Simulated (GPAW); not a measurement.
# Electron transmission: H₂ in line between two Na chains

The transmission of H₂ in line between two Na chains, at zero bias (PBE in GPAW, DZP basis). The grey steps count the channels that the perfect lead has open at each energy, the most that could pass. Both spins are treated alike.

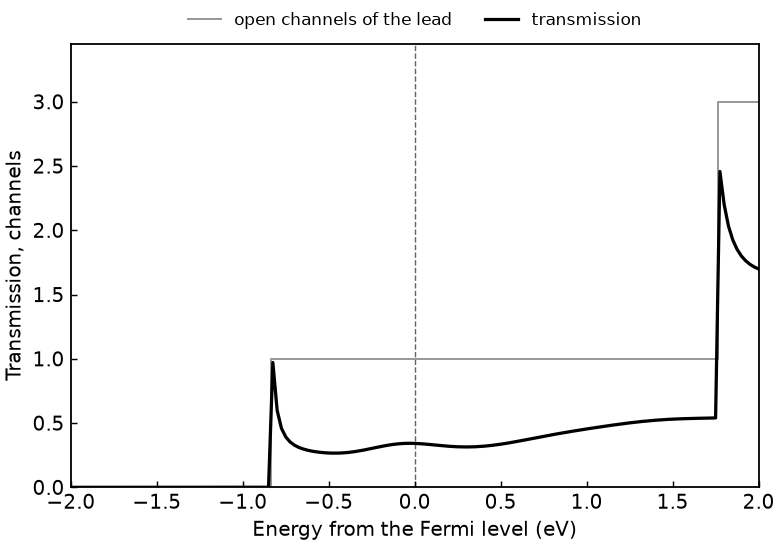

At the Fermi level the lead offers one channel for each spin, of which 0.342 gets through. That makes a conductance of 0.342 G₀ (G₀ = 2e²/h). Within this window the smallest share passes near −0.5 eV: 0.27 of one channel. The leads are straight, evenly spaced chains, which a free chain of such atoms needn't be.

Unless a measurement is named, the values are calculated.

The run (GPAW, transmission, PBE, LCAO, Na7H, 16 atoms, k-mesh 1×1×2, basis dzp, transverse mesh 1×1) took 93 s on 1 thread of Arm Neoverse V1, shared host.
